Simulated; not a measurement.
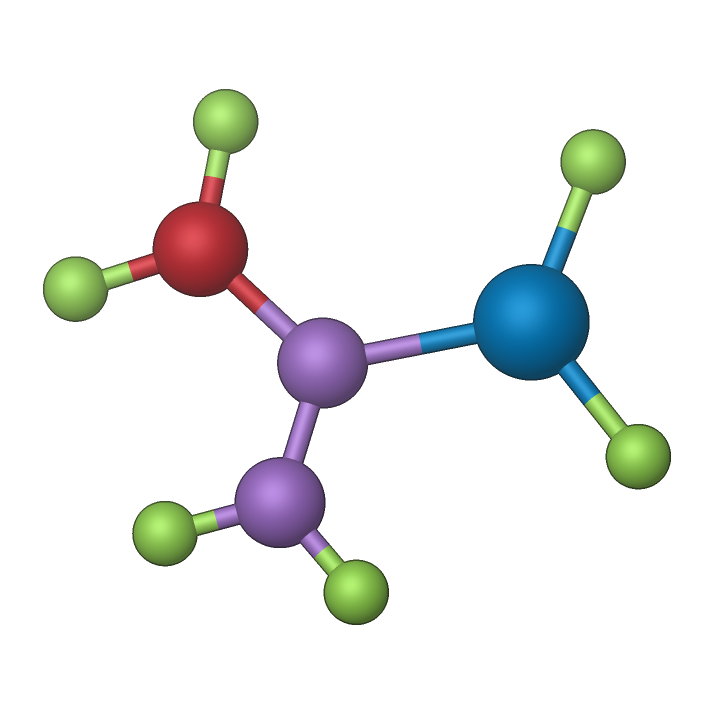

The picture shows a molecular structure as a ball-and-stick model. Colours: boron red, carbon purple, aluminium blue, hydrogen green.

Computed geometry: PBE0-D4/def2-TZVP optimisation. No frequency run is at hand to confirm it as a minimum.

Identify the structure.

Formula C2H6AlB. All atoms lie on one plane. Coordination: 1 B trigonal planar; 2 C trigonal planar; 1 Al trigonal planar.

The parts below concern this one geometry. Atoms keep their numbers from picture to picture.

## Dipole moment

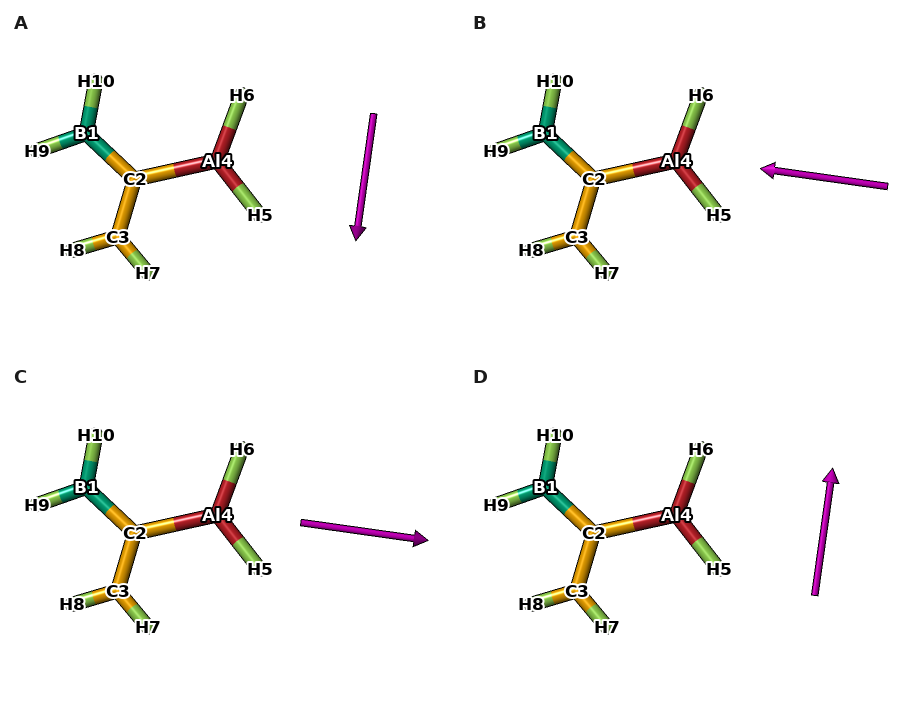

The same molecule four times, each with an arrow. No frequency run is at hand to confirm it as a minimum. Properties computed with RKS PBE0-D4/def2-TZVP.

Which arrow points along the dipole moment, from the negative to the positive end?

Answer. A. The dipole moment is 1.27 D; it points from the side of H6, H10 to the side of H7 (the outermost atoms at the two ends).

## Charges

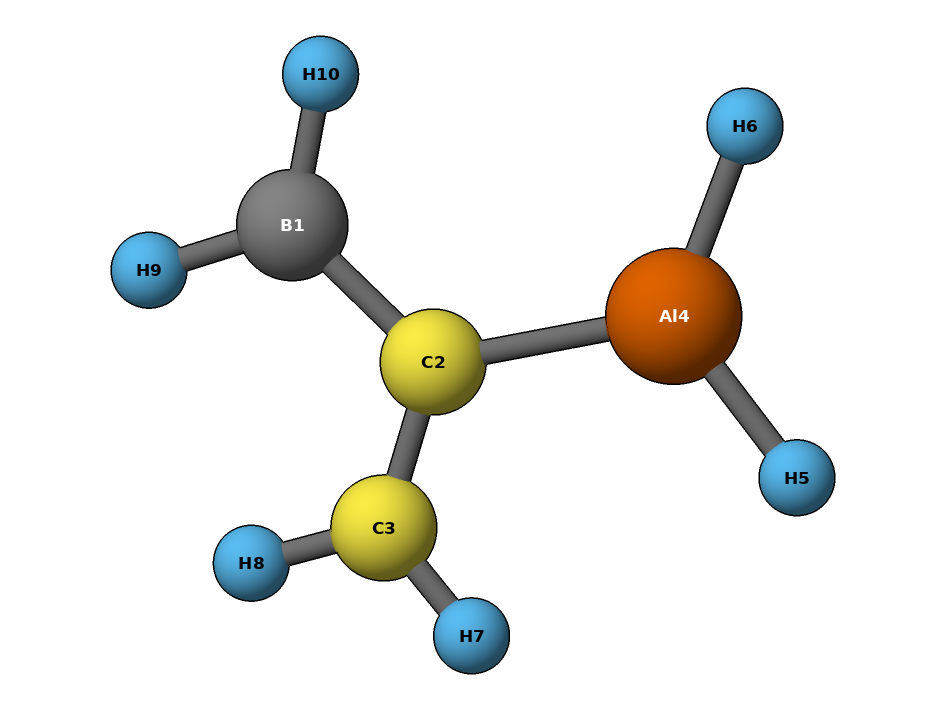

The questions are on Mulliken charges. No frequency run is at hand to confirm it as a minimum. Properties computed with RKS PBE0-D4/def2-TZVP.

Which atom carries the highest charge (most positive or least negative)?

Answer. Al4 (0.30 e).

And the lowest?

Answer. C2 (−0.19 e).

List the Mulliken charges.

```tsv
atom	value (e)
B1	−0.05
C2	−0.19
C3	−0.16
Al4	0.30
H5	−0.10
H6	−0.09
H7	0.14
H8	0.13
H9	0.00
H10	0.01
```

## Electronic properties

No frequency run is at hand to confirm it as a minimum. Level of theory: RKS PBE0-D4/def2-TZVPP.

Computed properties:

- HOMO energy (Kohn–Sham orbital): −7.71 eV
- LUMO energy (Kohn–Sham orbital): −2.35 eV
- HOMO–LUMO gap: 5.36 eV
- dispersion correction: −15.0 kJ/mol

Mulliken values depend strongly on the basis set and can even reverse the polarity of a bond.

Wall times with 10 atoms in the input: PBE0-D4/def2-TZVPP, 3.6 s; PBE0-D4/def2-TZVP, 2.1 min. They ran on 2 threads of Arm Neoverse V1. Launch command: `dft run in.yaml --threads 2 --pin off --events-out ev --progress --plain --max-ram 4352MiB`. Each time covers all that its run computed. The hosts were shared, and the program was a development build.
